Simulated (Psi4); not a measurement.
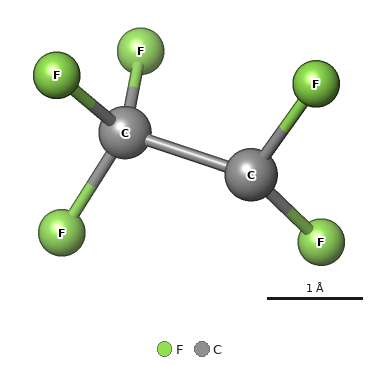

**Figure 1.** The input geometry (ball-and-stick view, seen at a tilt).

Run report: C2F5, single-point calculation

System: C2F5, multiplicity 2.
Method: TPSS/cc-pVDZ, UKS (Psi4 1.11).

The geometry comes from this level: PBE0-D4/def2-TZVP.

**Output**
```
Psi4 1.11 release

   => Loading Basis Set <=

    Name: CC-PVDZ
    Role: ORBITAL
    Keyword: BASIS

         ---------------------------------------------------------
                                   SCF
                              UKS Reference
                        1 Threads,   2098 MiB Core
         ---------------------------------------------------------

  ==> Geometry <==

    Molecular point group: c1
    Full point group: C1

    Geometry (in Angstrom), charge = 0, multiplicity = 2:

       Center              X                  Y                   Z               Mass
    ------------   -----------------  -----------------  -----------------  -----------------
         F            1.566537516078    -0.845290285367     0.536629295171    18.998403162730
         C            0.327517516078    -0.467690285367     0.746829295171    12.000000000000
         F           -0.458622483922    -1.480500285367     1.026339295171    18.998403162730
         C           -0.222832483922     0.481529714633    -0.296830704829    12.000000000000
         F            0.583467516078     1.527819714633    -0.421140704829    18.998403162730
         F           -1.429292483922     0.896839714633     0.066919295171    18.998403162730
         F           -0.328212483922    -0.107610285367    -1.492980704829    18.998403162730

  Running in c1 symmetry.

  Rotational constants: A =      0.12591  B =      0.08037  C =      0.06610 [cm^-1]
  Rotational constants: A =   3774.72703  B =   2409.58098  C =   1981.50833 [MHz]
  Nuclear repulsion =  346.112002362467138

  Charge       = 0
  Multiplicity = 2
  Electrons    = 57
  Nalpha       = 29
  Nbeta        = 28

  ==> Algorithm <==

  SCF Algorithm Type is PK.
  DIIS enabled.
  MOM disabled.
  Fractional occupation disabled.
  Guess Type is SAD.
  Energy threshold   = 1.00e-09
  Density threshold  = 1.00e-08
  Integral threshold = 1.00e-12

  ==> Primary Basis <==

  Basis Set: CC-PVDZ
    Blend: CC-PVDZ
    Number of shells: 42
    Number of basis functions: 98
    Number of Cartesian functions: 105
    Spherical Harmonics?: true
    Max angular momentum: 2

  ==> DFT Potential <==

   => LibXC <=

    Version 7.1.2

   => Composite Functional: TPSS <=

    TPSS Meta-GGA XC Functional

    Deriv               =              1
    GGA                 =           TRUE
    Meta                =           TRUE

    Exchange Hybrid     =          FALSE
    MP2 Hybrid          =          FALSE

   => Exchange Functionals <=

    1.0000   XC_MGGA_X_TPSS

   => Correlation Functionals <=

    1.0000   XC_MGGA_C_TPSS

   => LibXC Density Thresholds  <==

    XC_MGGA_C_TPSS:  1.00E-15
    XC_MGGA_X_TPSS:  1.00E-15

   => Molecular Quadrature <=

    Radial Scheme          =       TREUTLER
    Pruning Scheme         =           NONE
    Nuclear Scheme         =       TREUTLER

    Blocking Scheme        =         OCTREE
    BS radius alpha        =              1
    Pruning alpha          =              1
    Radial Points          =             99
    Spherical Points       =            590
    Total Points           =         386871
    Total Blocks           =           2846
    Max Points             =            256
    Max Functions          =             98
    Weights Tolerance      =       1.00E-15

  ==> Integral Setup <==

  Using in-core PK algorithm.
   Calculation information:
      Number of atoms:                   7
      Number of AO shells:              42
      Number of primitives:            154
      Number of atomic orbitals:       105
      Number of basis functions:        98

      Integral cutoff                 1.00e-12
      Number of threads:                 1

  Performing in-core PK
  Using 23537052 doubles for integral storage.
  We computed 359061 shell quartets total.
  Whereas there are 408156 unique shell quartets.

  ==> DiskJK: Disk-Based J/K Matrices <==

    J tasked:                  Yes
    K tasked:                   No
    wK tasked:                  No
    Memory [MiB]:              703
    Schwarz Cutoff:          1E-12

  Cached 33.3% of DFT collocation blocks in 0.686 [GiB].

  Minimum eigenvalue in the overlap matrix is 4.2771882352E-03.
  Reciprocal condition number of the overlap matrix is 1.0779371707E-03.
    Using symmetric orthogonalization.

  ==> Pre-Iterations <==

  SCF Guess: Superposition of Atomic Densities via on-the-fly atomic UHF (no occupation information).

   -------------------------
    Irrep   Nso     Nmo
   -------------------------
     A         98      98
   -------------------------
    Total      98      98
   -------------------------

  ==> Iterations <==

                        Total Energy        Delta E     RMS |[F,P]|

   @UKS iter SAD:  -575.34960198468571   -5.75350e+02   0.00000e+00
   @UKS iter   1:  -575.36501261328817   -1.54106e-02   4.70867e-03 ADIIS/DIIS
   @UKS iter   2:  -575.33626028612798    2.87523e-02   5.84046e-03 ADIIS/DIIS
   @UKS iter   3:  -575.42777312843248   -9.15128e-02   1.20412e-03 ADIIS/DIIS
   @UKS iter   4:  -575.43334941311878   -5.57628e-03   1.85285e-04 ADIIS/DIIS
   @UKS iter   5:  -575.43343022281090   -8.08097e-05   1.28817e-04 ADIIS/DIIS
   @UKS iter   6:  -575.43348169462456   -5.14718e-05   2.06161e-05 DIIS
   @UKS iter   7:  -575.43348366859254   -1.97397e-06   5.54950e-06 DIIS
   @UKS iter   8:  -575.43348372825324   -5.96607e-08   4.96000e-06 DIIS
   @UKS iter   9:  -575.43348380912983   -8.08766e-08   8.78783e-07 DIIS
   @UKS iter  10:  -575.43348381194221   -2.81238e-09   3.12634e-07 DIIS
   @UKS iter  11:  -575.43348381236410   -4.21892e-10   9.04337e-08 DIIS
   @UKS iter  12:  -575.43348381240446   -4.03588e-11   1.17037e-08 DIIS
   @UKS iter  13:  -575.43348381240457   -1.13687e-13   3.97514e-09 DIIS
  Energy and wave function converged.

  ==> Post-Iterations <==

   Electrons on quadrature grid:
      Nalpha   =   29.0000000422 ; deviation = 4.216e-08
      Nbeta    =   28.0000000008 ; deviation = 8.019e-10
      Ntotal   =   57.0000000430 ; deviation = 4.296e-08

   @Spin Contamination Metric:   2.342438678E-03
   @S^2 Expected:                7.500000000E-01
   @S^2 Observed:                7.523424387E-01
   @S   Expected:                5.000000000E-01
   @S   Observed:                5.000000000E-01

    Orbital Energies [Eh]
    ---------------------

    Alpha Occupied:

       1A    -24.486785     2A    -24.486776     3A    -24.472446
       4A    -24.472423     5A    -24.469508     6A    -10.255876
       7A    -10.179621     8A     -1.260989     9A     -1.235546
      10A     -1.183755    11A     -1.168983    12A     -1.166514
      13A     -0.728379    14A     -0.625834    15A     -0.569816
      16A     -0.562814    17A     -0.555915    18A     -0.529537
      19A     -0.492949    20A     -0.437562    21A     -0.421799
      22A     -0.419088    23A     -0.413220    24A     -0.395842
      25A     -0.382544    26A     -0.375826    27A     -0.360506
      28A     -0.353365    29A     -0.210046

    Alpha Virtual:

      30A      0.061004    31A      0.078870    32A      0.160708
      33A      0.186888    34A      0.218315    35A      0.237094
      36A      0.364325    37A      0.405608    38A      0.417483
      39A      0.424345    40A      0.491248    41A      0.492251
      42A      0.558034    43A      0.850514    44A      0.897495
      45A      0.910594    46A      0.969613    47A      0.977521
      48A      1.018618    49A      1.028855    50A      1.087162
      51A      1.174109    52A      1.184355    53A      1.202165
      54A      1.203730    55A      1.231814    56A      1.233852
      57A      1.266308    58A      1.288560    59A      1.301175
      60A      1.308963    61A      1.371116    62A      1.379425
      63A      1.535434    64A      1.646603    65A      1.695061
      66A      1.725678    67A      1.738741    68A      1.801978
      69A      2.193401    70A      2.280784    71A      2.333095
      72A      2.394484    73A      2.576886    74A      3.422567
      75A      3.447743    76A      3.449986    77A      3.464640
      78A      3.464766    79A      3.467575    80A      3.467827
      81A      3.469922    82A      3.475424    83A      3.482232
      84A      3.510279    85A      3.516710    86A      3.578219
      87A      3.581209    88A      3.664347    89A      3.755722
      90A      3.790849    91A      3.865110    92A      3.928899
      93A      3.957911    94A      4.001611    95A      4.008636
      96A      4.046500    97A      4.079394    98A      4.110886

    Beta Occupied:

       1A    -24.482873     2A    -24.482865     3A    -24.472489
       4A    -24.472466     5A    -24.468106     6A    -10.254977
       7A    -10.164841     8A     -1.259097     9A     -1.228581
      10A     -1.178535    11A     -1.167610    12A     -1.164616
      13A     -0.715879    14A     -0.618941    15A     -0.564632
      16A     -0.560213    17A     -0.550612    18A     -0.524918
      19A     -0.463573    20A     -0.434480    21A     -0.420674
      22A     -0.417509    23A     -0.401270    24A     -0.391198
      25A     -0.380571    26A     -0.374736    27A     -0.359849
      28A     -0.345797

    Beta Virtual:

      29A     -0.117088    30A      0.072285    31A      0.098794
      32A      0.161724    33A      0.206198    34A      0.236294
      35A      0.254846    36A      0.375755    37A      0.421997
      38A      0.432164    39A      0.444679    40A      0.499130
      41A      0.509030    42A      0.568854    43A      0.866716
      44A      0.917677    45A      0.918544    46A      0.975613
      47A      0.983100    48A      1.024026    49A      1.043909
      50A      1.092469    51A      1.181701    52A      1.189544
      53A      1.209612    54A      1.213282    55A      1.232884
      56A      1.245819    57A      1.268540    58A      1.297289
      59A      1.303205    60A      1.317499    61A      1.386646
      62A      1.387663    63A      1.568810    64A      1.665546
      65A      1.712899    66A      1.732752    67A      1.746404
      68A      1.815582    69A      2.198664    70A      2.282535
      71A      2.334563    72A      2.401148    73A      2.578795
      74A      3.423457    75A      3.456029    76A      3.457149
      77A      3.465310    78A      3.465922    79A      3.469340
      80A      3.470852    81A      3.478463    82A      3.478812
      83A      3.490534    84A      3.516674    85A      3.519912
      86A      3.581543    87A      3.583280    88A      3.677393
      89A      3.767576    90A      3.792223    91A      3.870600
      92A      3.935440    93A      3.960347    94A      4.008335
      95A      4.012093    96A      4.048105    97A      4.085621
      98A      4.118129

    Final Occupation by Irrep:
              A
    DOCC [    28 ]
    SOCC [     1 ]
    NA   [    29 ]
    NB   [    28 ]

  @UKS Final Energy:  -575.43348381240457

   => Energetics <=

    Nuclear Repulsion Energy =            346.1120023624671376
    One-Electron Energy =               -1486.8235887697596809
    Two-Electron Energy =                 628.5776572949406500
    DFT Exchange-Correlation Energy =     -63.2995547000526599
    Empirical Dispersion Energy =           0.0000000000000000
    VV10 Nonlocal Energy =                  0.0000000000000000
    Total Energy =                       -575.4334838124045746

  UHF NO Occupations:
  HONO-2 :   27  A 1.9998171
  HONO-1 :   28  A 1.9992672
  HONO-0 :   29  A 1.0000000
  LUNO+0 :   30  A 0.0007328
  LUNO+1 :   31  A 0.0001829
  LUNO+2 :   32  A 0.0001003
  LUNO+3 :   33  A 0.0000943

Computation Completed

Properties will be evaluated at   0.000000,   0.000000,   0.000000 [a0]

Properties computed using the SCF density matrix

 Multipole Moments:

 ------------------------------------------------------------------------------------
     Multipole            Electronic (a.u.)      Nuclear  (a.u.)        Total (a.u.)
 ------------------------------------------------------------------------------------

 L = 1.  Multiply by 2.5417464519 to convert [e a0] to [Debye]
 Dipole X            :         -0.0104743            0.0623769            0.0519025
 Dipole Y            :         -0.0769755            0.0082463           -0.0687292
 Dipole Z            :         -0.1435188            0.2681329            0.1246141
 Magnitude           :                                                    0.1514802

 ------------------------------------------------------------------------------------

	total time  =         56 seconds =       0.93 minutes

Properties will be evaluated at   0.000000,   0.000000,   0.000000 [a0]
OEProp: No title given, name of density matrix used for the following properties is 'SCF alpha density'

 Multipole Moments:

 ------------------------------------------------------------------------------------
     Multipole            Electronic (a.u.)      Nuclear  (a.u.)        Total (a.u.)
 ------------------------------------------------------------------------------------

 L = 1.  Multiply by 2.5417464519 to convert [e a0] to [Debye]
 Dipole X            :         -0.0104743            0.0623769            0.0519025
 Dipole Y            :         -0.0769755            0.0082463           -0.0687292
 Dipole Z            :         -0.1435188            0.2681329            0.1246141
 Magnitude           :                                                    0.1514802

 L = 2.  Multiply by 1.3450342976 to convert [e a0^2] to [Debye ang]
 Quadrupole XX       :       -195.6742756          169.0549754          -26.6193002
 Quadrupole XY       :         37.7273524          -37.7297420           -0.0023896
 Quadrupole XZ       :        -23.2909778           23.3254800            0.0345022
 Quadrupole YY       :       -230.7187209          204.3092324          -26.4094886
 Quadrupole YZ       :         87.8215945          -87.5482039            0.2733905
 Quadrupole ZZ       :       -160.5626675          134.4317590          -26.1309084
 Traceless XX        :         -0.0223876           -0.2103468           -0.2327344
 Traceless YY        :        -35.0668329           35.0439101           -0.0229229
 Traceless ZZ        :         35.0892205          -34.8335633            0.2556573

 ------------------------------------------------------------------------------------

  Wiberg Bond Indices using Orthogonal Lowdin Orbitals:

  Total Bond Index:
  Irrep: 1 Size: 7 x 7

                 1                   2                   3                   4                   5

    1     0.00000000000000     1.62536053354756     0.08093390887745     0.07500108164932     0.00563453917522
    2     1.62536053354756     0.00000000000000     1.62533205287675     1.12824372279773     0.08097465916256
    3     0.08093390887745     1.62533205287675     0.00000000000000     0.07502736865840     0.01191199442046
    4     0.07500108164932     1.12824372279773     0.07502736865840     0.00000000000000     1.52723026123001
    5     0.00563453917522     0.08097465916256     0.01191199442046     1.52723026123001     0.00000000000000
    6     0.01191336248067     0.08101912516773     0.00564230193285     1.52714500180612     0.06434012086347
    7     0.00832590160471     0.08732044211822     0.00832884984744     1.50340947968077     0.06578972944886

                 6                   7

    1     0.01191336248067     0.00832590160471
    2     0.08101912516773     0.08732044211822
    3     0.00564230193285     0.00832884984744
    4     1.52714500180612     1.50340947968077
    5     0.06434012086347     0.06578972944886
    6     0.00000000000000     0.06579125123638
    7     0.06579125123638     0.00000000000000

  Alpha Contribution:
  Irrep: 1 Size: 7 x 7

                 1                   2                   3                   4                   5

    1     0.00000000000000     0.75937335710935     0.03214521673022     0.03857111721099     0.00253286291398
    2     0.75937335710935     0.00000000000000     0.75936180409344     0.61339182297087     0.04216539543460
    3     0.03214521673022     0.75936180409344     0.00000000000000     0.03858509497104     0.00610677441622
    4     0.03857111721099     0.61339182297087     0.03858509497104     0.00000000000000     0.76216681098937
    5     0.00253286291398     0.04216539543460     0.00610677441622     0.76216681098937     0.00000000000000
    6     0.00610745166794     0.04218924453955     0.00253590776200     0.76212028407802     0.03180343109799
    7     0.00224683796985     0.04162671650249     0.00224768401425     0.74292213074743     0.03203271816154

                 6                   7

    1     0.00610745166794     0.00224683796985
    2     0.04218924453955     0.04162671650249
    3     0.00253590776200     0.00224768401425
    4     0.76212028407802     0.74292213074743
    5     0.03180343109799     0.03203271816154
    6     0.00000000000000     0.03203327567836
    7     0.03203327567836     0.00000000000000

  Beta Contribution:
  Irrep: 1 Size: 7 x 7

                 1                   2                   3                   4                   5

    1     0.00000000000000     0.86598717643821     0.04878869214722     0.03642996443832     0.00310167626124
    2     0.86598717643821     0.00000000000000     0.86597024878332     0.51485189982686     0.03880926372797
    3     0.04878869214722     0.86597024878332     0.00000000000000     0.03644227368736     0.00580522000424
    4     0.03642996443832     0.51485189982686     0.03644227368736     0.00000000000000     0.76506345024065
    5     0.00310167626124     0.03880926372797     0.00580522000424     0.76506345024065     0.00000000000000
    6     0.00580591081274     0.03882988062818     0.00310639417086     0.76502471772809     0.03253668976548
    7     0.00607906363486     0.04569372561573     0.00608116583319     0.76048734893334     0.03375701128732

                 6                   7

    1     0.00580591081274     0.00607906363486
    2     0.03882988062818     0.04569372561573
    3     0.00310639417086     0.00608116583319
    4     0.76502471772809     0.76048734893334
    5     0.03253668976548     0.03375701128732
    6     0.00000000000000     0.03375797555802
    7     0.03375797555802     0.00000000000000

  Atomic Valences:

 #  #
 Irrep: 1
      1:    1.807169327334931
      2:    4.628250535670554
      3:    1.807176476613366
      4:    5.836056915822347
      5:    1.755881304300586
      6:    1.755851163487224
      7:    1.738965653936382

  Variable Map:
  ----------------------------------------------------------------------------
  "CURRENT ENERGY"              =>    -575.433483812405
  "CURRENT REFERENCE ENERGY"    =>    -575.433483812405
  "DD SOLVATION ENERGY"         =>       0.000000000000
  "DFT FUNCTIONAL TOTAL ENERGY" =>    -575.433483812405
  "DFT TOTAL ENERGY"            =>    -575.433483812405
  "DFT VV10 ENERGY"             =>       0.000000000000
  "DFT XC ENERGY"               =>     -63.299554700053
  "GRID ELECTRONS ALPHA"        =>      29.000000042160
  "GRID ELECTRONS BETA"         =>      28.000000000802
  "GRID ELECTRONS TOTAL"        =>      57.000000042962
  "NUCLEAR REPULSION ENERGY"    =>     346.112002362467
  "ONE-ELECTRON ENERGY"         =>   -1486.823588769760
  "PCM POLARIZATION ENERGY"     =>       0.000000000000
  "PE ENERGY"                   =>       0.000000000000
  "SCF ITERATION ENERGY"        =>    -575.433483812405
  "SCF ITERATIONS"              =>      13.000000000000
  "SCF TOTAL ENERGY"            =>    -575.433483812405
  "TWO-ELECTRON ENERGY"         =>     628.577657294941
  "XC GRID RADIAL POINTS"       =>      99.000000000000
  "XC GRID SPHERICAL POINTS"    =>     590.000000000000
  "XC GRID TOTAL POINTS"        =>  386871.000000000000

  Array Variable Map:
  ----------------------------------------------------------------------------
  "CURRENT DIPOLE"              =>       0.051902524368 ... 0.124614075655 1 by 3
  "DIPOLE"                      =>       0.051902524368 ... 0.124614075655 1 by 3
  "QUADRUPOLE"                  =>     -26.619300174818 ... -26.130908448330 1 by 6
  "SCF DIPOLE"                  =>       0.051902524368 ... 0.124614075655 1 by 3
  "SCF TOTAL ENERGIES"          =>    -575.349601984686 ... -575.433483812405 1 by 14

    Psi4 run time: 0:00:55.38
```

This output came from the following input.

**The input (job.inp)**
```
memory 2200 MB

molecule {
  0 2
  F      1.561030    -0.846020     0.512950
  C      0.322010    -0.468420     0.723150
  F     -0.464130    -1.481230     1.002660
  C     -0.228340     0.480800    -0.320510
  F      0.577960     1.527090    -0.444820
  F     -1.434800     0.896110     0.043240
  F     -0.333720    -0.108340    -1.516660
  symmetry c1
}

set reference uks
set puream true
set e_convergence 1e-09
set d_convergence 1e-08
set scf_type pk
set dft_radial_points 99
set dft_spherical_points 590
set maxiter 100

E, wfn = energy("tpss/cc-pVDZ", return_wfn=True)
oeprop(wfn, "QUADRUPOLE", "WIBERG_LOWDIN_INDICES", "DIPOLE")
print_variables()
```

Run as:
```bash
psi4 -i job.inp -o job.out -n 1
```

**Summary**

| quantity | value |
| --- | --- |
| outcome | converged |
| total energy | −575.433484 hartree |
| basis functions | 98 |
| ⟨S²⟩ | 0.752 |
| dipole moment | 0.39 D |
| hardware | 1 thread of Intel Xeon (Granite Rapids), 32 GiB of memory available, shared host |
| wall time | 57 s |
| peak memory | 1.1 GiB |
